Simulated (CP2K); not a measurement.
# HNO3 (nitric acid) at B3LYP/6-31G(d) (spherical functions)

Aim: the energy change on altering one bond length of HNO3 (nitric acid) at B3LYP/6-31G* (spherical functions), from 2 runs. 

The calculation is run with CP2K 2026.2.

5 further runs of the same task are left out: 4 that didn't finish, 1 set aside as unsound or not needed.

### 1 The structure to begin with

The species is HNO3 (5 atoms), meant as a singlet with charge 0. SMILES: `O=[N+]([O-])O`. Geometry: relaxed at PBE0-D4/def2-TZVP. This is one conformer, not always the lowest.

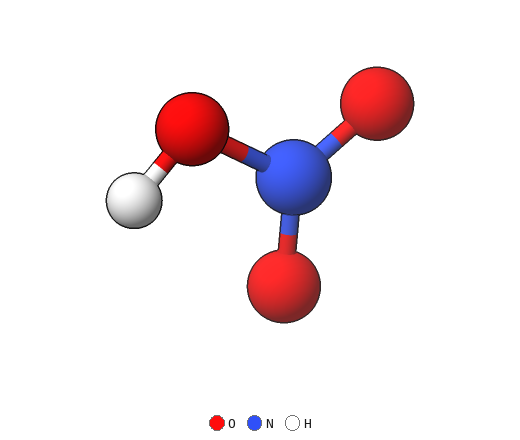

Viewed from a chosen angle; oxygen red, nitrogen blue, hydrogen white.

### 2 A single-point energy at B3LYP/6-31G(d) (spherical functions)

molecule.xyz

```xyz
5

O      1.317870    -0.315800     0.746500
N      0.253090    -0.279730     0.226190
O     -0.596440    -1.123960     0.141450
O     -0.044080     0.932950    -0.373960
H     -0.930440     0.786540    -0.740170
```

run.inp

```
&FORCE_EVAL
  METHOD QS
  &DFT
    BASIS_SET_FILE_NAME ./6_31gs.basis
    POTENTIAL_FILE_NAME POTENTIAL
    &QS
      METHOD GAPW
      EPS_DEFAULT 1.0E-10
    &END QS
    &MGRID
      CUTOFF 280
      REL_CUTOFF 50
      NGRIDS 4
    &END MGRID
    &POISSON
      PERIODIC NONE
      POISSON_SOLVER MULTIPOLE
    &END POISSON
    &SCF
      SCF_GUESS ATOMIC
      EPS_SCF 1.0E-07
      MAX_SCF 100
      ADDED_MOS 3
      &DIAGONALIZATION
        ALGORITHM STANDARD
      &END DIAGONALIZATION
      &MIXING
        METHOD DIRECT_P_MIXING
        ALPHA 0.4
      &END MIXING
    &END SCF
    &XC
      &XC_FUNCTIONAL
        &HYB_GGA_XC_B3LYP
        &END HYB_GGA_XC_B3LYP
      &END XC_FUNCTIONAL
      &HF
        FRACTION 0.2
        &SCREENING
          EPS_SCHWARZ 1.0E-10
        &END SCREENING
        &MEMORY
          MAX_MEMORY 1050
        &END MEMORY
      &END HF
    &END XC
    &PRINT
      &MOMENTS
        PERIODIC F
        REFERENCE COM
        MAX_MOMENT 1
      &END MOMENTS
      &MO ON
        ENERGIES T
        OCCUPATION_NUMBERS T
        NDIGITS 6
        &EACH
          QS_SCF 0
        &END EACH
        ADD_LAST NUMERIC
      &END MO
      &LOWDIN ON
      &END LOWDIN
      &HIRSHFELD OFF
      &END HIRSHFELD
      &MO_MOLDEN ON
        NDIGITS 8
      &END MO_MOLDEN
    &END PRINT
  &END DFT
  &SUBSYS
    &CELL
      ABC 9.2 9.1 8.5
      PERIODIC NONE
    &END CELL
    &TOPOLOGY
      COORD_FILE_NAME molecule.xyz
      COORD_FILE_FORMAT XYZ
      &CENTER_COORDINATES
      &END CENTER_COORDINATES
    &END TOPOLOGY
    &KIND O
      BASIS_SET 6-31Gs
      POTENTIAL ALL
      LEBEDEV_GRID 194
      RADIAL_GRID 100
    &END KIND
    &KIND N
      BASIS_SET 6-31Gs
      POTENTIAL ALL
      LEBEDEV_GRID 194
      RADIAL_GRID 100
    &END KIND
    &KIND H
      BASIS_SET 6-31Gs
      POTENTIAL ALL
      LEBEDEV_GRID 194
      RADIAL_GRID 100
    &END KIND
  &END SUBSYS
&END FORCE_EVAL

&GLOBAL
  PROJECT_NAME run
  RUN_TYPE ENERGY
  PRINT_LEVEL MEDIUM
&END GLOBAL
```

Launch:

```sh
OMP_NUM_THREADS=1 cp2k.psmp -i run.inp -o run.out
```

Standard output:

```text
CP2K| version string:                                       CP2K version 2026.2
[...]
 GLOBAL| Method name                                                        CP2K
[...]
 GLOBAL| Run type                                                         ENERGY
[...]
 DFT| Spin restricted Kohn-Sham (RKS) calculation                            RKS
 DFT| Multiplicity                                                             1
[...]
 DFT| Charge                                                                   0
[...]
 FUNCTIONAL| HYB_GGA_XC_B3LYP:
[...]
 QS| Method:                                                                GAPW
[...]
 QS| Density cutoff [a.u.]:                                                140.0
[...]
 QS| Relative density cutoff [a.u.]:                                        25.0
[...]
                             - Atoms:                                          5
[...]
                             - Spherical basis functions:                     58
[...]
 Number of electrons:                                                         32
[...]
     1 P_Mix/Diag. 0.40E+00    1.6     0.48766250      -281.8723913278 -2.82E+02
[...]
    18 DIIS/Diag.  0.25E-06    0.7     0.00000009      -280.8712152674 -2.84E-13
  *** SCF run converged in    18 steps ***
[...]
  Overlap energy of the core charge distribution:               0.00000019862795
  Self energy of the core charge distribution:               -267.94041138565962
  Core Hamiltonian energy:                                    -26.11423895018927
  Hartree energy:                                              79.34898909611178
  Exchange-correlation energy:                                -11.02957658349417
  Hartree-Fock Exchange energy:                                -6.30420562260875
[...]
                     Mulliken Population Analysis
 #  Atom  Element  Kind  Atomic population                           Net charge
       1     O        1          8.324420                             -0.324420
       2     N        2          6.274793                              0.725207
       3     O        1          8.368581                             -0.368581
       4     O        1          8.471761                             -0.471761
       5     H        3          0.560445                              0.439555
 # Total charge                             32.000000                 -0.000000
[...]
  Dipole moment [Debye]
    X= -0.1740395E+01 Y=  0.1068183E+01 Z= -0.1233705E+01  Total=      2.3857946
 ENERGY| Total FORCE_EVAL ( QS ) energy [hartree]           -280.871215267419473
[...]
```

Wall time 14 s (1 thread of Arm Neoverse V2, shared host); peak memory 0.46 GiB.

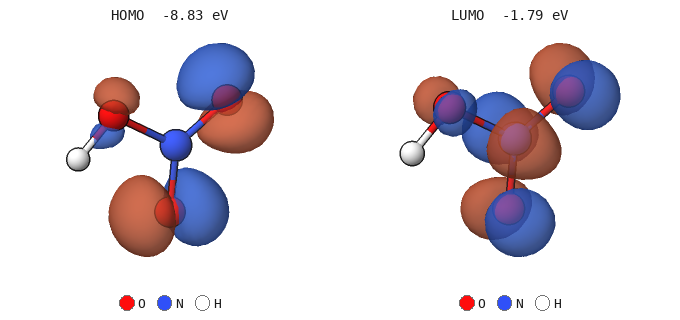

Frontier orbitals of this run, surfaces at ±0.2 Å^-3/2.

### 3 The distorted shape, same level

calc.inp

```
&GLOBAL
  PROJECT_NAME calc
  RUN_TYPE ENERGY
  PRINT_LEVEL MEDIUM
&END GLOBAL
&FORCE_EVAL
  METHOD QS
  &DFT
    BASIS_SET_FILE_NAME ./6_31gs.basis
    POTENTIAL_FILE_NAME POTENTIAL
    CHARGE 0
    MULTIPLICITY 1
    &QS
      METHOD GAPW
      EPS_DEFAULT 1.0E-10
    &END QS
    &MGRID
      CUTOFF 280
      REL_CUTOFF 50
      NGRIDS 4
    &END MGRID
    &POISSON
      PERIODIC NONE
      POISSON_SOLVER MULTIPOLE
    &END POISSON
    &SCF
      SCF_GUESS ATOMIC
      EPS_SCF 1.0E-07
      MAX_SCF 40
      &OT ON
        MINIMIZER CG
        PRECONDITIONER FULL_SINGLE_INVERSE
      &END OT
      &OUTER_SCF
        EPS_SCF 1.0E-07
        MAX_SCF 10
      &END OUTER_SCF
    &END SCF
    &XC
      &XC_FUNCTIONAL
        &HYB_GGA_XC_B3LYP
        &END HYB_GGA_XC_B3LYP
      &END XC_FUNCTIONAL
      &HF
        FRACTION 0.2
        &SCREENING
          EPS_SCHWARZ 1.0E-10
          SCREEN_ON_INITIAL_P F
        &END SCREENING
        &INTERACTION_POTENTIAL
          POTENTIAL_TYPE COULOMB
        &END INTERACTION_POTENTIAL
        &MEMORY
          MAX_MEMORY 1050
        &END MEMORY
      &END HF
    &END XC
    &PRINT
      &MOMENTS
        PERIODIC F
        REFERENCE COM
        MAX_MOMENT 1
      &END MOMENTS
      &MO_CUBES
        NLUMO 3
        NHOMO -1
        WRITE_CUBE F
      &END MO_CUBES
      &LOWDIN ON
      &END LOWDIN
      &HIRSHFELD OFF
      &END HIRSHFELD
      &MO_MOLDEN ON
        NDIGITS 8
        NLUMO 3
      &END MO_MOLDEN
    &END PRINT
  &END DFT
  &SUBSYS
    &CELL
      ABC [angstrom] 9.6 9.7 8.5
      PERIODIC NONE
    &END CELL
    &COORD
      O      1.997491     0.359581     0.814292
      N      0.932711     0.395651     0.293982
      O     -0.596440    -1.123960     0.141450
      O      0.635541     1.608331    -0.306168
      H     -0.250819     1.461921    -0.672378
    &END COORD
    &TOPOLOGY
      &CENTER_COORDINATES
      &END CENTER_COORDINATES
    &END TOPOLOGY
    &KIND O
      BASIS_SET 6-31Gs
      POTENTIAL ALL
      LEBEDEV_GRID 194
      RADIAL_GRID 100
    &END KIND
    &KIND N
      BASIS_SET 6-31Gs
      POTENTIAL ALL
      LEBEDEV_GRID 194
      RADIAL_GRID 100
    &END KIND
    &KIND H
      BASIS_SET 6-31Gs
      POTENTIAL ALL
      LEBEDEV_GRID 194
      RADIAL_GRID 100
    &END KIND
  &END SUBSYS
&END FORCE_EVAL
```

Launch:

```sh
OMP_NUM_THREADS=1 cp2k.psmp calc.inp > calc.out
```

Standard output:

```text
CP2K| version string:                                       CP2K version 2026.2
[...]
 GLOBAL| Method name                                                        CP2K
[...]
 GLOBAL| Run type                                                         ENERGY
[...]
 DFT| Spin restricted Kohn-Sham (RKS) calculation                            RKS
 DFT| Multiplicity                                                             1
[...]
 DFT| Charge                                                                   0
[...]
 FUNCTIONAL| HYB_GGA_XC_B3LYP:
[...]
 QS| Method:                                                                GAPW
[...]
 QS| Density cutoff [a.u.]:                                                140.0
[...]
 QS| Relative density cutoff [a.u.]:                                        25.0
[...]
                             - Atoms:                                          5
[...]
                             - Spherical basis functions:                     58
[...]
 Number of electrons:                                                         32
[...]
     1 OT CG       0.80E-01    1.6     0.73349010      -256.8937489157 -2.57E+02
[...]
    29 OT CG       0.26E-02    0.7     0.00000008      -280.7018692170 -1.14E-13
  *** SCF run converged in    29 steps ***
[...]
  Overlap energy of the core charge distribution:               0.00000013627197
  Self energy of the core charge distribution:               -267.94041138565962
  Core Hamiltonian energy:                                    -26.94763708142998
  Hartree energy:                                              80.20313030317007
  Exchange-correlation energy:                                -10.83627442133943
  Hartree-Fock Exchange energy:                                -6.25105546751399
[...]
                     Mulliken Population Analysis
 #  Atom  Element  Kind  Atomic population                           Net charge
       1     O        1          8.173692                             -0.173692
       2     N        2          6.604910                              0.395090
       3     O        1          8.265163                             -0.265163
       4     O        1          8.416371                             -0.416371
       5     H        3          0.539864                              0.460136
 # Total charge                             32.000000                 -0.000000
[...]
  Dipole moment [Debye]
    X= -0.1663015E+00 Y=  0.2470411E+01 Z= -0.1015980E+01  Total=      2.6763407
[...]
 HOMO - LUMO gap [eV] :    2.862288
 ENERGY| Total FORCE_EVAL ( QS ) energy [hartree]           -280.701869217023557
[...]
```

Run time: 3.7 min. Hardware: 1 thread of Arm Neoverse V2, shared host; peak memory 0.49 GiB.

### 4 Results

Level: B3LYP/6-31G* (spherical functions).

| quantity | value |
| --- | --- |
| first shape: total energy | -280.87122 Eh |
| first shape: dipole moment | 2.39 D |
| first shape: HOMO energy | -8.83 eV |
| first shape: LUMO energy | -1.79 eV |
| first shape: HOMO–LUMO gap | 7.04 eV |
| distorted shape: total energy | -280.70187 Eh |
| distorted shape: dipole moment | 2.68 D |
| distorted shape: HOMO energy | -7.49 eV |
| distorted shape: LUMO energy | -4.63 eV |
| distorted shape: HOMO–LUMO gap | 2.86 eV |
| energy change with the N2–O3 bond stretched from 1.201 to 2.161 Å | 4.608 eV |

**Reading.** One bond (distorted shape) is far stretched, which a spin-restricted single reference describes badly; a broken-symmetry solution may lie lower. With the N2–O3 bond stretched from 1.201 to 2.161 Å the energy rises by 4.61 eV (106 kcal/mol). The first shape isn't relaxed at this level, so the change isn't measured from a minimum. A restricted reference can't describe the breaking bond well at this length.
